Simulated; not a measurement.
**Nudged elastic band, with input and output: HfHCl3F2**

The run: nudged elastic band of HfHCl3F2. Method and program: RHF/def2-SVP.

It belongs to a series of runs on one base structure; here: band between the two ends.

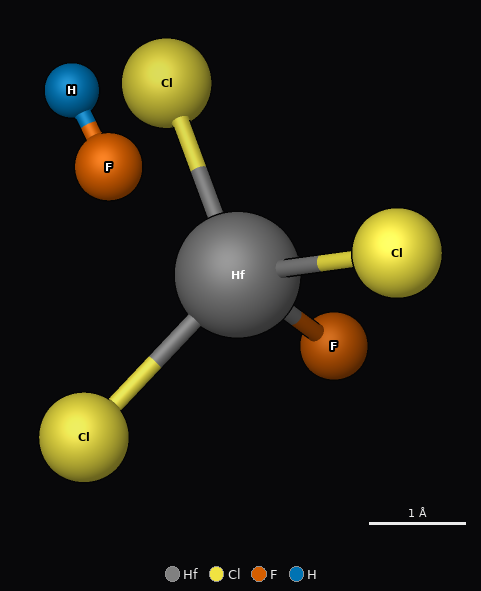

The starting structure (ball-and-stick view, seen at a tilt). Sticks mark near contacts.

Input
```yaml
crystal:
  periodic: [false, false, false]
  atoms:
    - { symbol: Hf, position_ang: [0.034292, -0.032451, 0.061014] }
    - { symbol: Cl, position_ang: [-0.156446, 0.334967, 2.427352] }
    - { symbol: Cl, position_ang: [2.16535, 0.33404, -0.917961] }
    - { symbol: F, position_ang: [-0.899734, 1.487753, -0.561843] }
    - { symbol: Cl, position_ang: [-1.288336, -1.768731, -0.871799] }
    - { symbol: F, position_ang: [1.203938, -1.9309, 1.068412] }
    - { symbol: H, position_ang: [1.256435, -1.991378, 1.977525] }
basis:
  gaussian: { orbitals: def2-SVP }
hamiltonian:
  xc: hf
neb:
  order_check: false
  images: 5
  f_tol: 0.05
  max_iterations: 60
  final_atoms:
    - { symbol: Hf, position_ang: [0.4983609, -0.26393413, -0.32020978] }
    - { symbol: Cl, position_ang: [-0.69193297, -0.75269574, 2.6656455] }
    - { symbol: Cl, position_ang: [1.75196282, 0.20038145, -2.26819286] }
    - { symbol: F, position_ang: [-0.09449212, 1.45055477, 0.25777511] }
    - { symbol: Cl, position_ang: [-1.27284559, -1.69230895, -0.99701527] }
    - { symbol: F, position_ang: [1.76720912, -1.11599197, 0.83464224] }
    - { symbol: H, position_ang: [0.35723684, -1.39270542, 3.01005506] }
  initial_path:
    images:
      - { positions_ang: [[0.034292, -0.032451, 0.061014], [-0.156446, 0.334967, 2.427352], [2.16535, 0.33404, -0.917961], [-0.899734, 1.487753, -0.561843], [-1.288336, -1.768731, -0.871799], [1.203938, -1.9309, 1.068412], [1.256435, -1.991378, 1.977525]] }
      - { positions_ang: [[0.01981477, -0.01968791, 0.04518346], [-0.0939063, 0.20881751, 2.57917313], [2.22863419, 0.23397608, -0.89818111], [-0.91973723, 1.53425876, -0.57613328], [-1.25770066, -1.85998402, -0.86266987], [1.2028655, -1.88943823, 0.94042436], [1.13552873, -1.7746422, 1.9549033]] }
      - { positions_ang: [[0.00533753, -0.00692482, 0.02935292], [-0.03136659, 0.08266802, 2.73099427], [2.29191838, 0.13391217, -0.87840122], [-0.93974046, 1.58076453, -0.59042356], [-1.22706532, -1.95123704, -0.85354074], [1.20179299, -1.84797646, 0.81243673], [1.01462246, -1.5579064, 1.93228161]] }
      - { positions_ang: [[-0.0091397, 0.00583827, 0.01352238], [0.03117311, -0.04348147, 2.8828154], [2.35520257, 0.03384825, -0.85862133], [-0.95974368, 1.62727029, -0.60471384], [-1.19642999, -2.04249006, -0.84441162], [1.20072049, -1.80651469, 0.68444909], [0.89371619, -1.34117059, 1.90965991]] }
      - { positions_ang: [[0.16002717, -0.08408586, -0.09772167], [-0.20986225, -0.27988623, 2.81042543], [2.15412266, 0.08935932, -1.32847851], [-0.6713265, 1.56836512, -0.31721752], [-1.22190186, -1.92576302, -0.8952795], [1.38955004, -1.57634045, 0.73451348], [0.71488974, -1.35834887, 2.2764583]] }
      - { positions_ang: [[0.32919404, -0.17401, -0.20896572], [-0.45089761, -0.51629099, 2.73803547], [1.95304274, 0.14487038, -1.79833569], [-0.38290931, 1.50945994, -0.0297212], [-1.24737372, -1.80903599, -0.94614739], [1.57837958, -1.34616621, 0.78457786], [0.53606329, -1.37552715, 2.64325668]] }
      - { positions_ang: [[0.4983609, -0.26393413, -0.32020978], [-0.69193297, -0.75269574, 2.6656455], [1.75196282, 0.20038145, -2.26819286], [-0.09449212, 1.45055477, 0.25777511], [-1.27284559, -1.69230895, -0.99701527], [1.76720912, -1.11599197, 0.83464224], [0.35723684, -1.39270542, 3.01005506]] }
```

Launch command:
```bash
dft run input.yaml --threads 2 --pin off --max-ram 3072MiB --backend cpu --events-out ev --progress --plain --runs-dir out
```

What the program printed
```
Engine: dft, x86_64-unknown-linux-gnu
Functional definition: HF
  exchange = exact_x
  correlation = 0
1192 factors; integrals over basis functions are off by at most 2.7e-4 eV
mean field evaluation 1: about -44219.4041 eV, gradient 4.3e1 eV
mean field evaluation 2: about -44219.5181 eV, gradient 4.3e1 eV
mean field evaluation 4: about -44223.6958 eV, gradient 2.9e0 eV
mean field evaluation 8: about -44223.7380 eV, gradient 2.3e-1 eV
mean field -44223.73819144 eV, -1625.1924026089 hartree, gradient 2.0e-5 eV, S^2 0.000000; 0 other end points of the search recorded, 0 dependent functions left out
the calculation of the forces begins
reference -44223.73819144 eV, -1625.1924026089 hartree; 41, 41 occupied and 78, 78 virtual orbitals, 1192 factors
1198 factors; integrals over basis functions are off by at most 6.2e-4 eV
mean field evaluation 16: about -44218.9506 eV, gradient 4.7e1 eV
mean field -44223.69555605 eV, -1625.1908357875 hartree, gradient 8.0e-5 eV, S^2 0.000000; 0 other end points of the search recorded, 0 dependent functions left out
[... from here on the field's lines of each further geometry are left out, up to the last ...]
NEB iter   1: max|band force component| = 5.328e0 eV/Å  barrier→ = 3.5749 eV  barrier← = 3.5323 eV  Δτ_max = 0.2000 Å  (265 SCF iters)
NEB iter   2: max|band force component| = 3.040e0 eV/Å  barrier→ = 1.7513 eV  barrier← = 1.7086 eV  Δτ_max = 0.2000 Å  (200 SCF iters)
NEB iter   3: max|band force component| = 1.419e0 eV/Å  barrier→ = 1.2323 eV  barrier← = 1.1896 eV  Δτ_max = 0.1964 Å  (186 SCF iters)
NEB iter   4: max|band force component| = 1.254e0 eV/Å  barrier→ = 0.9716 eV  barrier← = 0.9289 eV  Δτ_max = 0.2000 Å  (184 SCF iters)
NEB iter   5: max|band force component| = 1.424e0 eV/Å  barrier→ = 0.7504 eV  barrier← = 0.7078 eV  Δτ_max = 0.1019 Å  (184 SCF iters)
NEB iter   6: max|band force component| = 5.764e-1 eV/Å  barrier→ = 0.5803 eV  barrier← = 0.5377 eV  Δτ_max = 0.1206 Å  (187 SCF iters)
NEB iter   7: max|band force component| = 5.143e-1 eV/Å  barrier→ = 0.5482 eV  barrier← = 0.5056 eV  CI = image 3  Δτ_max = 0.1983 Å  (190 SCF iters)
NEB iter   8: max|band force component| = 6.329e-1 eV/Å  barrier→ = 0.8387 eV  barrier← = 0.7960 eV  CI = image 3  Δτ_max = 0.1473 Å  (188 SCF iters)
NEB iter   9: max|band force component| = 6.048e-1 eV/Å  barrier→ = 0.8709 eV  barrier← = 0.8283 eV  CI = image 3  Δτ_max = 0.0572 Å  (186 SCF iters)
NEB iter  10: max|band force component| = 1.867e-1 eV/Å  barrier→ = 0.8556 eV  barrier← = 0.8129 eV  CI = image 3  Δτ_max = 0.0279 Å  (187 SCF iters)
the calculation of the forces begins
reference -44223.62384563 eV, -1625.1882004781 hartree; 41, 41 occupied and 78, 78 virtual orbitals, 1198 factors
1194 factors; integrals over basis functions are off by at most 7.6e-4 eV
mean field -44222.88597142 eV, -1625.1610841009 hartree, gradient 1.1e-5 eV, S^2 0.000000; 1 other end points of the search recorded, 0 dependent functions left out
the calculation of the forces begins
reference -44222.88597142 eV, -1625.1610841009 hartree; 41, 41 occupied and 78, 78 virtual orbitals, 1194 factors
NEB iter  11: max|band force component| = 4.904e-2 eV/Å  barrier→ = 0.8522 eV  barrier← = 0.8096 eV  CI = image 3  Δτ_max = 0.0000 Å  (383 SCF iters)
```

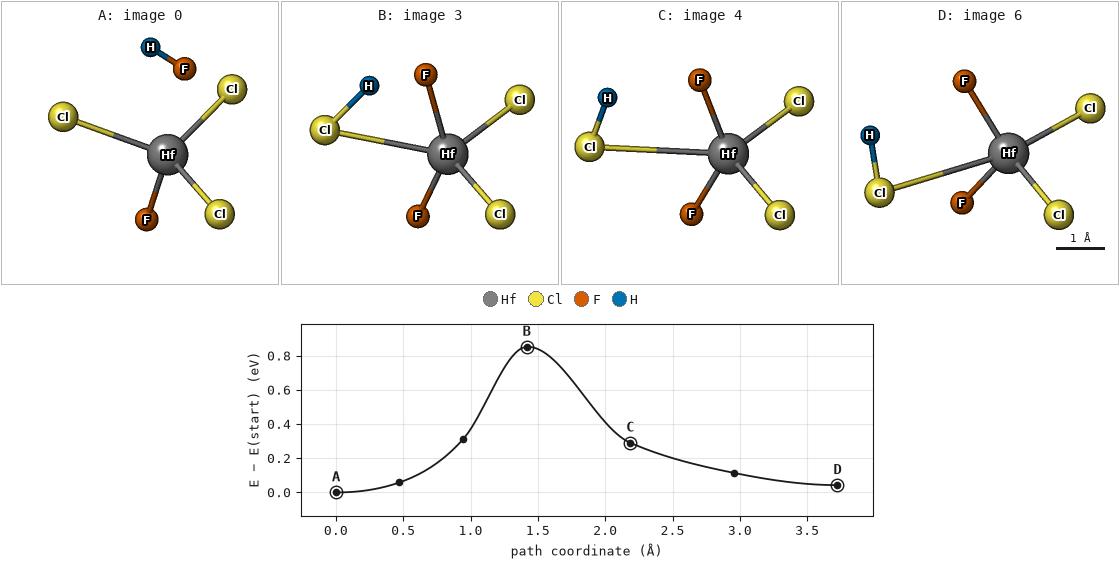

Images of the last band (counted from 0; ball-and-stick, seen at a tilt) above the energy along the path; the line is a cubic interpolation that uses the forces. The highest image is number 3, 0.852 eV above the start and 0.810 eV above the end (the climbing image); the end lies 0.043 eV above the start. The path is 3.72 Å long. The band converged in 11 iterations.

```
Total energy: -44222.88597142 eV, -1625.1610841009 hartree
Atom 0 at     0.221721    -0.326452    -0.055476 Å, force    -0.003428     0.026220    -0.018527 eV/Å
Atom 1 at    -0.087077    -0.054467     2.593603 Å, force    -0.003131     0.008386     0.032127 eV/Å
Atom 2 at     2.113717     0.191814    -1.364157 Å, force    -0.007939    -0.000048     0.010236 eV/Å
Atom 3 at    -0.711773     1.325857    -0.142758 Å, force     0.000690    -0.009775    -0.008129 eV/Å
Atom 4 at    -1.225834    -1.816397    -1.162269 Å, force     0.001538     0.002116     0.006385 eV/Å
Atom 5 at     1.229655    -1.710668     1.156559 Å, force     0.015024    -0.028746     0.037141 eV/Å
Atom 6 at     0.775089    -1.176388     2.157198 Å, force    -0.002754     0.001847    -0.059233 eV/Å
Dipole moment:     0.098036    -0.169106     0.371537 e Å
this run last wrote the band of iteration 11 to [file]
```

The last band as extended XYZ (Å, eV, eV/Å)
```
7
Properties=species:S:1:pos:R:3:forces:R:3 image=0 energy=-44223.73819
Hf    0.0343   -0.0325    0.0610    0.0144  -0.0227   0.0133
Cl   -0.1564    0.3350    2.4274   -0.0051   0.0080  -0.0011
Cl    2.1654    0.3340   -0.9180   -0.0028   0.0043  -0.0044
F    -0.8997    1.4878   -0.5618   -0.0067   0.0109  -0.0031
Cl   -1.2883   -1.7687   -0.8718   -0.0023   0.0043  -0.0038
F     1.2039   -1.9309    1.0684    0.0049  -0.0077   0.0050
H     1.2564   -1.9914    1.9775   -0.0024   0.0029  -0.0059
7
Properties=species:S:1:pos:R:3:forces:R:3 image=1 energy=-44223.67978
Hf    0.0729   -0.1016    0.0454   -0.0404   0.0654   0.0159
Cl   -0.1720    0.1695    2.4538   -0.0128   0.0818  -0.0334
Cl    2.1230    0.2432   -1.0955    0.0158   0.0244   0.0964
F    -0.8383    1.4919   -0.3944   -0.0459   0.0294  -0.1081
Cl   -1.2533   -1.7592   -0.9994   -0.0102  -0.0031   0.0686
F     1.2576   -1.8764    1.1376    0.0003  -0.0458  -0.0316
H     1.1257   -1.7342    2.0353    0.0932  -0.1520  -0.0077
7
Properties=species:S:1:pos:R:3:forces:R:3 image=2 energy=-44223.42722
Hf    0.1379   -0.2089    0.0146   -0.1710   0.2486   0.1295
Cl   -0.1627    0.0545    2.5017   -0.1689   0.2759  -0.1998
Cl    2.0972    0.1913   -1.2603   -0.0345  -0.0245   0.1978
F    -0.7660    1.4242   -0.2346   -0.1091   0.1408  -0.2260
Cl   -1.2233   -1.7791   -1.1080    0.0257   0.0182   0.1309
F     1.2641   -1.7911    1.2167    0.0754  -0.1461   0.1533
H     0.9683   -1.4576    2.0526    0.3824  -0.5129  -0.1856
7
Properties=species:S:1:pos:R:3:forces:R:3 image=3 energy=-44222.88597
Hf    0.2217   -0.3265   -0.0555   -0.0034   0.0262  -0.0185
Cl   -0.0871   -0.0545    2.5936   -0.0031   0.0084   0.0321
Cl    2.1137    0.1918   -1.3642   -0.0079   0.0000   0.0102
F    -0.7118    1.3259   -0.1428    0.0007  -0.0098  -0.0081
Cl   -1.2258   -1.8164   -1.1623    0.0015   0.0021   0.0064
F     1.2297   -1.7107    1.1566    0.0150  -0.0287   0.0371
H     0.7751   -1.1764    2.1572   -0.0028   0.0018  -0.0592
7
Properties=species:S:1:pos:R:3:forces:R:3 image=4 energy=-44223.44733
Hf    0.3128   -0.3925   -0.2169    0.0812  -0.0883  -0.0571
Cl   -0.1632   -0.1451    2.7055   -0.0301  -0.0469   0.0503
Cl    2.0710    0.2650   -1.6460   -0.0080   0.0196  -0.1396
F    -0.5881    1.2777    0.0370    0.0497  -0.0203   0.0683
Cl   -1.2783   -1.7843   -1.2719   -0.0059   0.0098  -0.0451
F     1.3198   -1.6422    0.8862    0.0139   0.0533  -0.1717
H     0.6415   -1.1453    2.6887   -0.1008   0.0729   0.2949
7
Properties=species:S:1:pos:R:3:forces:R:3 image=5 energy=-44223.62385
Hf    0.4056   -0.3476   -0.3040    0.0119   0.0164  -0.0407
Cl   -0.4325   -0.4134    2.7538   -0.0496  -0.0579   0.0148
Cl    1.9219    0.2676   -2.0059   -0.0240  -0.0134  -0.0840
F    -0.3551    1.3370    0.1686    0.0512   0.0154   0.0202
Cl   -1.2805   -1.7519   -1.1960    0.0019   0.0027   0.0221
F     1.5520   -1.3957    0.8287    0.0557   0.0394   0.0078
H     0.5040   -1.2627    2.9375   -0.0471  -0.0025   0.0599
7
Properties=species:S:1:pos:R:3:forces:R:3 image=6 energy=-44223.69556
Hf    0.4984   -0.2639   -0.3202    0.0023   0.0006   0.0011
Cl   -0.6919   -0.7527    2.6656    0.0011   0.0011  -0.0006
Cl    1.7520    0.2004   -2.2682    0.0000   0.0002   0.0009
F    -0.0945    1.4506    0.2578   -0.0008   0.0012  -0.0006
Cl   -1.2728   -1.6923   -0.9970   -0.0020  -0.0018  -0.0002
F     1.7672   -1.1160    0.8346    0.0006   0.0000  -0.0011
H     0.3572   -1.3927    3.0101   -0.0011  -0.0013   0.0005
```

Key numbers

```tsv
quantity	value
outcome	converged
highest image above the start	0.852 eV
highest image above the end	0.810 eV
hardware	2 threads of Intel Xeon (Sapphire Rapids), 32 GiB of memory available, shared host
wall time	2.3 min (CPU time 4.4 min)
peak memory	0.31 GiB
```

Whether the highest image is a saddle point, and of what order, was not checked.
